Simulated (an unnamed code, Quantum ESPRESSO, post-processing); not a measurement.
# honeycomb SnS, 2 layers, AB' stacking: response to a perpendicular field, part 5 of 6

Wanted: polarisability and gap of honeycomb SnS, 2 layers, AB' stacking against a perpendicular field.

Quantum ESPRESSO 7.5; plane-wave DFT, PBE, GBRV ultrasoft pseudopotentials; geometry and cross-check by the unnamed code with PAW datasets.

So far. Step 11 (Self-consistent run: field -0.2 V/Å): The dipole goes from 0.1348 to 0.0268 e Å, 0.5405 e Å per V/Å. Step 12 (Electrostatic potential): The slope in the vacuum is -0.200 eV/Å for an applied -0.20 V/Å, as it should be.

### 13. Band structure: field -0.2 V/Å

f3.bands.in reads:

```
&control
  prefix = 'f3.bands'
  outdir = './out'
  pseudo_dir = './pseudo'
  calculation = 'bands'
  tefield = .true.
  dipfield = .true.
/
&system
  ibrav = 0
  nat = 4
  ntyp = 2
  ecutwfc = 40
  ecutrho = 200
  occupations = 'smearing'
  smearing = 'fd'
  degauss = 0.004
  edir = 3
  emaxpos = 0.97
  eopreg = 0.04
  eamp = -0.00388938
  nbnd = 26
/
&electrons
  conv_thr = 1e-07
  mixing_beta = 0.4
  electron_maxstep = 120
  mixing_mode = 'local-TF'
/
ATOMIC_SPECIES
  S   32.0600  s_pbe_v1.4.uspp.F.UPF
  Sn  118.7100  sn_pbe_v1.4.uspp.F.UPF
CELL_PARAMETERS angstrom
  3.73292319772542 0.00000000000000 -0.00000000000000
  -1.86646159886271 3.23280631960645 -0.00000000000000
  -0.00000000000000 -0.00000000000000 23.22000000000000
ATOMIC_POSITIONS crystal
  S   0.666666666667 0.333333333333 0.372253343987
  Sn  0.333333333333 0.666666666667 0.435110463538
  S   0.666666666667 0.333333333333 0.564579380667
  Sn  -0.000000000000 -0.000000000000 0.628056811809
K_POINTS crystal_b
4
  0.0000000000 0.0000000000 0.0000000000 14
  0.5000000000 0.0000000000 0.0000000000 14
  0.3333333333 0.3333333333 0.0000000000 14
  0.0000000000 0.0000000000 0.0000000000 1
```

Launch:

```
$ cp -r out/f3.save out/f3.bands.save
$ cp out/f3.xml out/f3.bands.xml
$ OMP_NUM_THREADS=1 mpirun -n 4 pw.x -nk 4 -in f3.bands.in > f3.bands.out
```

Numbers of over 12 decimals in the logs are rounded to 6 here.

What it wrote:

```text
[banner, memory and clock lines left out]
Program PWSCF v.7.5 starts
[citation notice left out]

[...]
bravais-lattice index     =            0
     lattice parameter (alat)  =       7.0542  a.u.
     unit-cell volume          =    1890.9827 (a.u.)^3
     number of atoms/cell      =            4
     number of atomic types    =            2
     number of electrons       =        40.00
     number of Kohn-Sham states=           26
     kinetic-energy cutoff     =      40.0000  Ry
     charge density cutoff     =     200.0000  Ry
     Exchange-correlation=  SLA  PW   PBX  PBC
                           (   1   4   3   4   0   0   0)

[...]
PseudoPot. # 1 for S  read from file:
     ./pseudo/s_pbe_v1.4.uspp.F.UPF
     Pseudo is Ultrasoft + core correction, Zval =  6.0
     Generated by new atomic code, or converted to UPF format
     Using radial grid of  907 points,  6 beta functions with:
                l(1) =   0
                l(2) =   0
                l(3) =   1
                l(4) =   1
                l(5) =   2
                l(6) =   2
     Q(r) pseudized with  8 coefficients,  rinner =    1.300   1.300   1.300
                                                       1.300   1.300

     PseudoPot. # 2 for Sn read from file:
     ./pseudo/sn_pbe_v1.4.uspp.F.UPF
     Pseudo is Ultrasoft + core correction, Zval = 14.0
     Generated by new atomic code, or converted to UPF format
     Using radial grid of  891 points,  6 beta functions with:
                l(1) =   0
                l(2) =   0
                l(3) =   1
                l(4) =   1
                l(5) =   2
                l(6) =   2
     Q(r) pseudized with  8 coefficients,  rinner =    1.350   1.350   1.350
                                                       1.350   1.350

     atomic species   valence    mass     pseudopotential
     S                 6.00    32.06000     S ( 1.00)
     Sn               14.00   118.71000     Sn( 1.00)

     No symmetry found

[...]
number of k points=    43  Fermi-Dirac smearing, width (Ry)=  0.0040
[...]
Dense  grid:    90185 G-vectors     FFT dimensions: (  32,  32, 200)

     Smooth grid:    64599 G-vectors     FFT dimensions: (  30,  30, 180)

     The potential is recalculated from file :
     ./out/f3.bands.save/charge-density

     negative rho (up, down):  5.143E-05 0.000E+00

     Adding external electric field

     Computed dipole along edir(3) :
        Dipole                0.0506 Ry au,          0.1285 Debye
        Dipole field          0.0003 Ry au,

        E field amplitude [Ha a.u.]: -3.8894E-03
        Potential amp.       -0.3560 Ry
        Total length         42.1243 bohr

     Starting wfcs are   26 randomized atomic wfcs

     Band Structure Calculation
     Davidson diagonalization with overlap

     ethr =  2.50E-10,  avg # of iterations = 54.1

     End of band structure calculation

          k = 0.0000 0.0000 0.0000 (  8027 PWs)   bands (ev):

   -22.3701 -22.3701 -22.2731 -22.2693 -22.2693 -21.3829 -21.3829 -21.2888
   -21.2841 -21.2841 -14.7207 -13.6634  -7.9052  -6.5499  -2.6926  -2.5771
    -2.5771  -1.5244  -1.5244  -0.8380   0.7261   2.3425   2.6703   3.4008
     3.4008   3.9559

          k = 0.0357 0.0206 0.0000 (  8025 PWs)   bands (ev):

   -22.3703 -22.3693 -22.2729 -22.2697 -22.2694 -21.3831 -21.3821 -21.2885
   -21.2845 -21.2842 -14.7087 -13.6513  -7.8966  -6.5466  -2.7591  -2.5937
    -2.5847  -1.6189  -1.5411  -0.8076   0.7925   2.3915   2.6917   3.3378
     3.4131   3.9756

[...]
```

Read from the output:

| Quantity | Value |
| --- | --- |
| valence top, on the run's zero | -0.6632 eV |
| conduction bottom, on the run's zero | 0.03092 eV |
| gap by band count | 0.6941 eV |

Band numbers count within the set of bands kept for display. Electronic bands along the path, in eV, zero at the highest filled level of the SCF mesh; v1 is the highest filled band, c1 the lowest empty one:

```csv
point,v4,v3,v2,v1,c1,c2,c3,c4
Γ,-1.91,-0.86,-0.86,-0.17,1.39,3.01,3.34,4.07
M,-2.96,-2.17,-1.92,-0.81,0.70,2.10,2.81,3.89
K,-3.61,-2.26,-1.87,-0.89,1.13,2.02,2.47,4.25
Γ,-1.91,-0.86,-0.86,-0.17,1.39,3.01,3.34,4.07
```

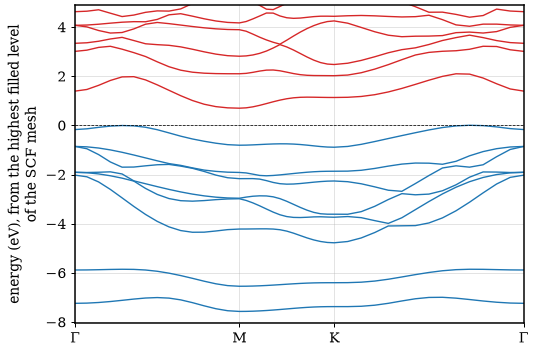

Electronic bands along the path; lines of filled and empty bands in two colours.

Upper empty bands that drop with the field can be states of the vacuum, held by the sawtooth; they depend on the cell's width.

Along this path the valence top lies between K and Γ and the conduction bottom at M.

### 14. Valence density

plot_num = 0 writes the valence density.

f0.rho.in reads:

```
&inputpp
  prefix = 'f0'
  outdir = './out'
  filplot = 'f0.rho.dat'
  plot_num = 0
/
```

Launch:

```
$ OMP_NUM_THREADS=1 mpirun -n 4 pp.x -in f0.rho.in > f0.rho.out
```

What it wrote:

```text
[banner, memory and clock lines left out]
Program POST-PROC v.7.5 starts

          URL

     ./out/f0.save/

     IMPORTANT: XC functional enforced from input :
     Exchange-correlation= PBE
                           (   1   4   3   4   0   0   0)
     Any further DFT definition will be discarded
     Please, verify this is what you really want

     negative rho (up, down):  5.280E-05 0.000E+00

     Adding external electric field

     Computed dipole along edir(3) :
        Dipole                0.2548 Ry au,          0.6477 Debye
        Dipole field          0.0017 Ry au,

        Potential amp.       -0.1427 Ry
        Total length         42.1243 bohr

     Calling punch_plot, plot_num =   0
     Writing data to file  f0.rho.dat
     Message from routine chdens:
     namelist plot not found or invalid, exiting
```

Numbers from this step:

```
electrons by integration : 40.00 e
```

Mean over planes. The valence density, planar mean by z:

```csv
z (Å),"valence density, planar mean (e/Å³)"
5,2.8e-5
6,5.6e-4
7,0.0123
8,0.211
9,0.366
10,1.02
11,0.148
12,0.0806
13,0.325
14,0.476
15,0.608
16,0.0451
17,0.00390
18,3.1e-4
19,2.5e-5
```

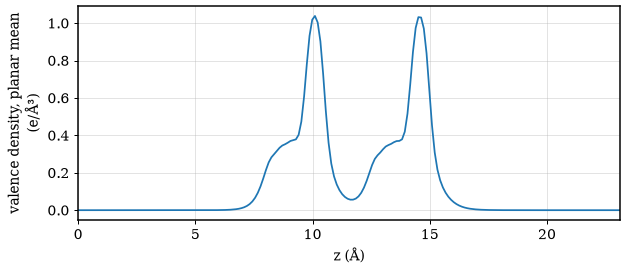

Valence density, planar mean, plotted against z.

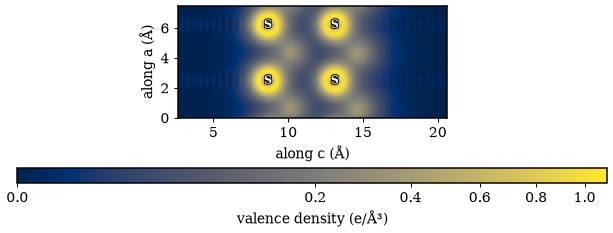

Valence density in the ca plane at fractional y = 0.333, with atoms of S within 0.2 Å of it. It is the smooth field of the valence electrons, not physical close to the nuclei. The colour scale is stretched toward low values. The far vacuum is left out of the map.

The density integrates to 40.000 electrons, as the 40 of the input ask.

### 15. Valence density

f2.rho.in reads:

```
&inputpp
  prefix = 'f2'
  outdir = './out'
  filplot = 'f2.rho.dat'
  plot_num = 0
/
```

Launch:

```
$ OMP_NUM_THREADS=1 mpirun -n 4 pp.x -in f2.rho.in > f2.rho.out
```

### 16. Charge moved by a field of 0.2 V/Å

This step gave:

```
largest charge moved across a plane : 0.001114 e/Å²
dipole step                         : -1.607 eV
```

The planar mean oscillates, so the rows of the table below give means over windows of 2 Å about each position, cut where the curve ends. Its maxima inside the range that stand out by 2 % of the span (Å: e/Å³): 7.8: 7.1e-4, 10.2: -4.4e-5, 12.4: 2.4e-4, 14.6: -3.6e-5. Its minima: 9.9: -1.4e-4, 11.3: -2.3e-4, 14.3: -1.1e-4, 15.9: -6.7e-4.

Table of planar mean by z; means over each step:

```csv
z (Å),planar mean (e/Å³)
2,1.6e-8
4,1.4e-6
6,9.1e-5
8,4.5e-4
10,-5.6e-5
12,3.5e-5
14,-9.9e-6
16,-4.4e-4
18,-6.8e-5
20,-1.5e-6
22,-2.1e-8
```

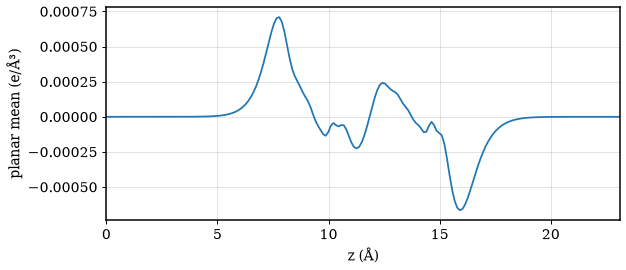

Planar mean against z.

The running integral, electrons below z by z:

```csv
z (Å),"running integral, electrons below z (e/Å²)"
2,3.8e-9
4,3.5e-7
6,2.8e-5
8,8.1e-4
10,0.00105
12,8.5e-4
14,0.00110
16,5.6e-4
18,2.0e-5
20,3.1e-7
22,3.6e-9
```

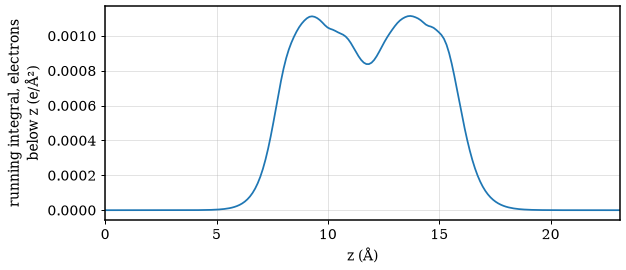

Running integral, electrons below z, plotted against z.

### 17. Polarisability from the dipole between 0 and 0.1 V/A

Read from the output:

```
change of slope in the vacuum : 0.09997 eV/Å
polarisability a cell         : 7.725 Å³
sheet polarisability 4πα/A    : 8.044 Å
```

Table of change of the potential energy, second field less first by z:

```csv
z (Å),"change of the potential energy, second field less first (eV)"
0,-0.404
2,-0.584
4,-0.384
6,-0.185
8,-0.0321
10,-0.0184
12,0.00920
14,0.0248
16,0.0497
18,0.213
20,0.412
22,0.612
```

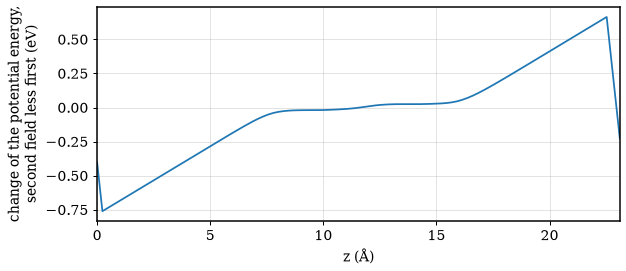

Change of the potential energy, second field less first against z.

### 18. Dipole against field

The dipole along the normal, dipole moment by applied field:

```csv
applied field (V/Å),"dipole along the normal, dipole moment (e·Å)"
-0.200,0.0268
0.000,0.135
0.100,0.188
0.200,0.242
```

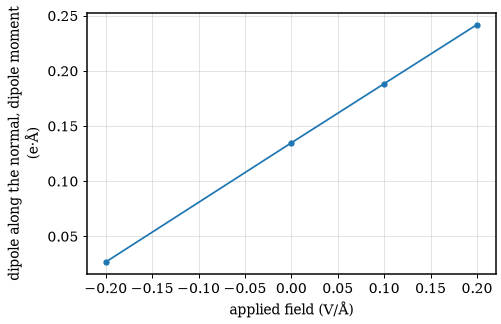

Dipole along the normal, dipole moment, plotted against applied field.

### 19. The same in the unnamed code: field 0.1 V/Å

As a check, the same structure is run in the unnamed code.

Level of this step: plane-wave DFT, PBE, unnamed-code PAW (unnamed code).

input.yaml reads:

```yaml
crystal:
  lattice:
    - [3.7329231977, 0.0, 0.0]
    - [-1.8664615989, 3.2328063196, 0.0]
    - [0.0, 0.0, 23.22]
  atoms:
    - { symbol: S, position: [0.6666666667, 0.3333333333, 0.372253344] }
    - { symbol: Sn, position: [0.3333333333, 0.6666666667, 0.4351104635] }
    - { symbol: S, position: [0.6666666667, 0.3333333333, 0.5645793807] }
    - { symbol: Sn, position: [0.0, 0.0, 0.6280568118] }
kpoints:
  mp_grid: { grid: [12, 12, 1] }
hamiltonian:
  xc: pbe
scf:
  occupations: { method: fermi_dirac, width: 0.054 }
  convergence: { dr2_threshold: 1.0e-09 }
efield:
  axis: 3
  dipole_correction: true
  ramp_position: 0.97
  ramp_width: 0.04
  amplitude: 0.1
output:
  write_potential: true
  write_density: true
  volumetric_format: npy
```

Launch:

```
$ dft run input.yaml --threads 4 --pin off --max-ram 8192MiB --backend cpu --events-out ev --progress --plain --runs-dir out
```

What it wrote:

```text
[...]
Crystal: 4 atoms, lattice volume = 280.215 Å³
Basis set: ecut = 420 eV, 5477 PW (Γ)
Bands: 24, of which v1, the nominal top of the filled ones, is band 20 counted from 1 (19 counted from 0)
Symmetry: 6 space group operations
[...]
k-points: 19 of 144 (time reversal used)
[...]
SCF iter   1: F=—  HF=-13854.693040 eV  |F-HF|=—  |Δ(HF+E_count)|=         —  Δρ=2.22e-2  dr2=4.03e0  ethr=3.10e-3  p=0.056 e·Å  D=3.61e-2 V/Å  ΔV_dip=-0.84 eV  dr2_dipole=8.07e-1  V_vac-E_F(+/−)=6.06/4.76 eV  ⟨swp⟩=8.7  Hψ=2540  notcnv=0
[...]
SCF iter  14: F=-13853.867264 eV  HF=-13853.867264 eV  |F-HF|=4.11e-10  |Δ(HF+E_count)|=   2.18e-9  Δρ=4.77e-7  dr2=4.58e-10  ethr=2.50e-12  p=0.190 e·Å  D=1.22e-1 V/Å  ΔV_dip=-2.84 eV  dr2_dipole=7.90e-12  V_vac-E_F(+/−)=4.40/5.11 eV  ⟨swp⟩=2.6  Hψ=1616  notcnv=0
SCF 1 converged in 14 iterations: F = -13853.867264 eV  dr2 = 4.58e-10
[...]
WARN: The output density's exchange-correlation potential varies sharply where the density is thin. Do not read a vacuum level from v_tot or v_xc, or from such a field of the output density. On a cell that repeats whose density bears no net charge and no dipole along the vacuum's axis use v_es (v_loc + v_h of the components); under efield.dipole_correction with no amplitude use v_es + v_field, which holds any externa [...]
SCF converged after 14 iterations
Free energy (F): -13853.867264 eV
[...]
Internal energy: -13853.867191 eV  (E = F + TS)
E sigma→0 (E₀):  -13853.867228 eV
Entropy (-TS):   -0.000073 eV (-0.018 meV/atom)
Fermi energy:    -0.175622 eV
Dipole field:    D = 0.122377 V/Å  (p = 0.189509 e·Å, saw-weighted, corrected)
Work function:   not extracted (applied field tilts the vacuum); planar V_es + V_field profile in the machine report
[...]
--- Band table (eV; the first three rows and the last of 19) ---
  k-point 0: bands = [... 16 lower, -2.4143, -1.4884, -1.4884, -0.7795, 0.9308, 2.4051, 3.5694, 3.5694]
  k-point 1: bands = [... 16 lower, -2.4087, -1.9219, -1.5758, -0.6713, 1.2466, 2.6081, 3.2861, 3.6291]
  k-point 2: bands = [... 16 lower, -2.7232, -2.2383, -1.7981, -0.6247, 1.5498, 2.4840, 2.9871, 3.7149]
  k-point 18: bands = [... 16 lower, -4.1290, -2.8974, -2.3614, -1.5072, 0.6325, 1.3996, 1.9738, 3.7899]
```

The job ended after 4.4 s (4 threads; peak memory 0.54 GiB).

Read from the output:

```
free energy             : -13853.8673 eV
Fermi energy            : -0.1756 eV
gap by band count       : 0.8013 eV
dipole along the normal : 0.1895 e·Å
```

At 0.1 V/Å the unnamed code's dipole is 0.1895 e Å against 0.1885 from pw.x.

### 20. The same in the unnamed code: field -0.1 V/Å

input.yaml, as its differences from the input of step 19:

```diff
@@ -22,3 +22,3 @@
   ramp_width: 0.04
-  amplitude: 0.1
+  amplitude: -0.1
 output:
```

What it wrote:

```text
[...]
Crystal: 4 atoms, lattice volume = 280.215 Å³
Basis set: ecut = 420 eV, 5477 PW (Γ)
Bands: 24, of which v1, the nominal top of the filled ones, is band 20 counted from 1 (19 counted from 0)
Symmetry: 6 space group operations
[...]
k-points: 19 of 144 (time reversal used)
[...]
--- Band table (eV; the first three rows and the last of 19) ---
  k-point 0: bands = [... 16 lower, -2.5250, -1.5081, -1.5081, -0.8209, 0.7972, 2.3721, 2.9920, 3.4569]
  k-point 1: bands = [... 16 lower, -2.5197, -1.9385, -1.5955, -0.7122, 1.1034, 2.5690, 3.0850, 3.2111]
  k-point 2: bands = [... 16 lower, -2.8070, -2.3351, -1.8180, -0.6631, 1.4053, 2.3911, 2.8989, 3.4921]
  k-point 18: bands = [... 16 lower, -4.2315, -2.9146, -2.4849, -1.5430, 0.5153, 1.3675, 1.8543, 3.6521]
[key lines of the parts left out:]
SCF converged after 14 iterations
Free energy (F): -13853.840105 eV
Fermi energy:    -0.250203 eV
Dipole field:    D = 0.052907 V/Å  (p = 0.081930 e·Å, saw-weighted, corrected)
```

The job ended after 4.5 s (4 threads; peak memory 0.54 GiB).

This step gave:

* free energy: -13853.8401 eV
* energy at zero smearing: -13853.8400 eV
* Fermi energy: -0.2502 eV
* gap by band count: 0.7288 eV
* dipole along the normal: 0.08193 e·Å

### 21. Dipole against field, the unnamed code

The dipole along the normal, dipole moment by applied field:

```csv
applied field (V/Å),"dipole along the normal, dipole moment (e·Å)"
-0.1000,0.0819
0.0000,0.136
0.1000,0.190
```

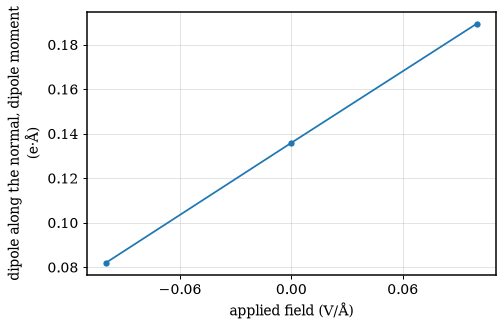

Dipole along the normal, dipole moment, plotted against applied field.

(Continued in part 6 of 6.)

[Logs are printed without paths, hosts, clocks, repeated set-up lines and the standing remarks that a program may print on its own settings, such as how far it seeks lower states.]

[Hosts, paths, dates, database ids (printed as entryN), source tags and the programs' standing remarks are cut or masked in the printed files.]

[Maps of the electrostatic potential energy from the unnamed code leave out the sawtooth potential of an applied field or a dipole correction, so their vacuum need not be flat; planar profiles and work functions include it.]
